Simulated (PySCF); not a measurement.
# Two runs on C2H6AlNO

System: C2H6AlNO, SMILES C#[N+][AlH2-][O]C.
Method of the first run: GIAO PBE0/6-31G NMR shielding, non-relativistic, gas phase (PySCF 2.14.0).

The geometry comes from this level: PBE0-D3(BJ)/def2-SVP. Text and figures count atoms from 1; the logs count them from 0 in places.

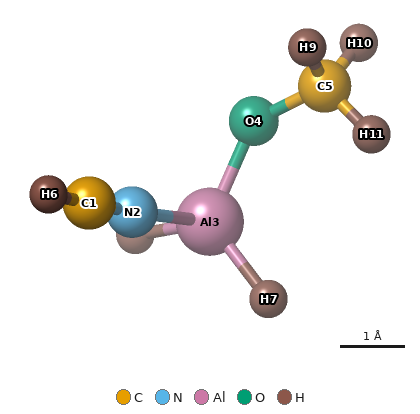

The structure (ball-and-stick view, seen at a tilt; atoms are numbered from 1 in the order of the input). Sticks mark near contacts.

## Input, the first run
```
{"job": {"kind": "nmr", "xc": "PBE0", "basis": "6-31G", "pop": true}, "charge": 0, "multiplicity": 1}
C      2.568610     1.063289    -0.437787
N      1.805502     0.214552    -0.317057
Al     0.376502    -1.287577    -0.001604
O     -0.829605    -0.350421     0.798343
C     -1.894364     0.411894     0.359691
H      3.288950     1.862277    -0.548681
H      0.114059    -1.672873    -1.532179
H      1.261496    -2.200674     0.955634
H     -1.672038     1.497710     0.407278
H     -2.788335     0.245077     0.990123
H     -2.192247     0.191891    -0.686527
```

The first line tells a small driver script what to run in PySCF; the rest is the geometry in Å.

Launched with:
```bash
OMP_NUM_THREADS=1 python <driver script> task.json out
```

Hardware: 1 CPU thread, shared host.

## Output (the first run)
```
coarse grid: 9664 points
cycle   1  E = -451.6719145413  dE =  3.989e-01  |g| = 7.732e-01  |ddm| = 2.981e+00
cycle   2  E = -450.5891131469  dE =  1.083e+00  |g| = 2.233e+00  |ddm| = 2.789e+00
cycle   3  E = -451.7945007731  dE = -1.205e+00  |g| = 2.206e-01  |ddm| = 2.372e+00
cycle   4  E = -451.7929917206  dE =  1.509e-03  |g| = 2.566e-01  |ddm| = 3.309e-01
cycle   5  E = -451.8064211556  dE = -1.343e-02  |g| = 5.011e-02  |ddm| = 1.771e-01
cycle   6  E = -451.8070313288  dE = -6.102e-04  |g| = 7.084e-03  |ddm| = 4.297e-02
cycle   7  E = -451.8070423170  dE = -1.099e-05  |g| = 2.287e-03  |ddm| = 8.651e-03
cycle   8  E = -451.8070437251  dE = -1.408e-06  |g| = 5.349e-04  |ddm| = 2.565e-03
final grid: 88744 points
cycle   9  E = -451.7592415772  dE = -5.733e-06  |g| = 7.357e-03  |ddm| = 1.311e-02
cycle  10  E = -451.7592322576  dE =  9.320e-06  |g| = 1.031e-02  |ddm| = 1.261e-02
cycle  11  E = -451.7592531617  dE = -2.090e-05  |g| = 1.246e-03  |ddm| = 8.018e-03
cycle  12  E = -451.7592535264  dE = -3.647e-07  |g| = 1.660e-04  |ddm| = 1.255e-03
cycle  13  E = -451.7592535310  dE = -4.585e-09  |g| = 1.112e-04  |ddm| = 1.850e-04
cycle  14  E = -451.7592535334  dE = -2.427e-09  |g| = 2.698e-05  |ddm| = 8.162e-05
cycle  15  E = -451.7592535336  dE = -1.901e-10  |g| = 4.056e-06  |ddm| = 2.533e-05
converged SCF energy = -451.7592535336

GIAO shielding tensors (ppm)
atom      isotropic    diamagn.    paramagn.     s11        s22        s33       span
  0 C       94.839     273.050    -178.211     11.807     16.187    256.523    244.716
  1 N       40.247     330.890    -290.643   -117.576   -112.478    350.794    468.370
  2 Al     497.500     793.627    -296.127    435.384    520.041    537.076    101.692
  3 O      315.663     398.120     -82.456    223.762    335.660    387.568    163.807
  4 C      147.405     239.266     -91.861    122.993    125.172    194.049     71.056
  5 H       28.045      27.151       0.894     23.702     23.731     36.704     13.002
  6 H       27.797      28.688      -0.891     24.656     26.446     32.289      7.633
  7 H       27.828      28.754      -0.927     24.568     26.048     32.867      8.298
  8 H       28.869      28.519       0.350     24.475     27.083     35.050     10.575
  9 H       28.588      28.092       0.496     24.185     26.503     35.077     10.892
 10 H       29.044      28.109       0.935     25.024     27.151     34.955      9.931
```

The input of the second run differs as follows (lines with − go, lines with + come):
```diff
-"basis": "6-31G"
+"basis": "STO-3G"
```

What does this change do to the results?

The total energy of the second run is 3471.8 kcal/mol higher, which measures the change of settings and not a stability. The HOMO goes from −6.73 to −2.49 eV. The LUMO goes from −1.28 to 1.54 eV. The dipole moment goes from 6.76 to 5.63 D. Of all shieldings, the largest change is that of O4, by +84.9 ppm. The SCF takes 14 iterations against 15. The basis functions go from 61 to 35.

## Output (the second run)
```
coarse grid: 9664 points
cycle   1  E = -446.0562062624  dE =  3.902e-01  |g| = 7.684e-01  |ddm| = 4.062e+00
cycle   2  E = -439.1923129621  dE =  6.864e+00  |g| = 2.998e+00  |ddm| = 5.002e+00
cycle   3  E = -445.9657177029  dE = -6.773e+00  |g| = 1.033e+00  |ddm| = 4.933e+00
cycle   4  E = -446.2387896960  dE = -2.731e-01  |g| = 2.171e-01  |ddm| = 1.044e+00
cycle   5  E = -446.2540638523  dE = -1.527e-02  |g| = 8.499e-02  |ddm| = 3.212e-01
cycle   6  E = -446.2565171466  dE = -2.453e-03  |g| = 1.334e-02  |ddm| = 1.470e-01
cycle   7  E = -446.2565719370  dE = -5.479e-05  |g| = 4.059e-03  |ddm| = 2.478e-02
cycle   8  E = -446.2565775688  dE = -5.632e-06  |g| = 6.134e-04  |ddm| = 6.357e-03
final grid: 88744 points
cycle   9  E = -446.2265343129  dE = -4.017e-06  |g| = 4.858e-03  |ddm| = 1.555e-02
cycle  10  E = -446.2265324861  dE =  1.827e-06  |g| = 5.465e-03  |ddm| = 1.388e-02
cycle  11  E = -446.2265411330  dE = -8.647e-06  |g| = 1.162e-03  |ddm| = 7.664e-03
cycle  12  E = -446.2265414663  dE = -3.333e-07  |g| = 1.664e-04  |ddm| = 1.116e-03
cycle  13  E = -446.2265414748  dE = -8.491e-09  |g| = 2.987e-05  |ddm| = 2.452e-04
cycle  14  E = -446.2265414751  dE = -2.592e-10  |g| = 6.369e-06  |ddm| = 4.594e-05
converged SCF energy = -446.2265414751

GIAO shielding tensors (ppm)
atom      isotropic    diamagn.    paramagn.     s11        s22        s33       span
  0 C      143.800     264.775    -120.975     85.743     86.867    258.791    173.048
  1 N      124.353     322.505    -198.152     15.703     20.532    336.825    321.123
  2 Al     463.440     781.682    -318.242    442.416    469.668    478.238     35.822
  3 O      400.539     380.342      20.196    283.401    443.438    474.778    191.376
  4 C      188.069     245.902     -57.833    165.671    167.280    231.255     65.584
  5 H       27.536      28.626      -1.089     22.661     22.758     37.190     14.529
  6 H       31.430      32.137      -0.706     28.635     29.829     35.827      7.192
  7 H       31.111      31.095       0.016     28.239     29.393     35.702      7.463
  8 H       31.217      31.587      -0.369     27.380     28.722     37.550     10.170
  9 H       30.967      28.854       2.112     27.216     27.711     37.973     10.756
 10 H       31.482      31.338       0.144     27.835     29.216     37.396      9.562
```

## The two runs side by side

| quantity | the first run | the second run |
| --- | --- | --- |
| outcome | converged | converged |
| total energy (hartree) | −451.759254 | −446.226541 |
| HOMO (eV) | −6.73 | −2.49 |
| LUMO (eV) | −1.28 | 1.54 |
| dipole moment (D) | 6.76 | 5.63 |
| shielding of C1 (ppm) | 94.8 | 143.8 |
| shielding of N2 (ppm) | 40.2 | 124.4 |
| shielding of Al3 (ppm) | 497.5 | 463.4 |
| shielding of O4 (ppm) | 315.7 | 400.5 |
| shielding of C5 (ppm) | 147.4 | 188.1 |
| shielding of H7 (ppm) | 27.8 | 31.4 |
| shielding of H8 (ppm) | 27.8 | 31.1 |
| SCF iterations | 15 | 14 |
| basis functions | 61 | 35 |
| wall time (shared host) | 5.1 s | 3.1 s |

Hardware used for the timed runs behind this: one thread of Arm Neoverse V1. The machines were shared with other jobs.
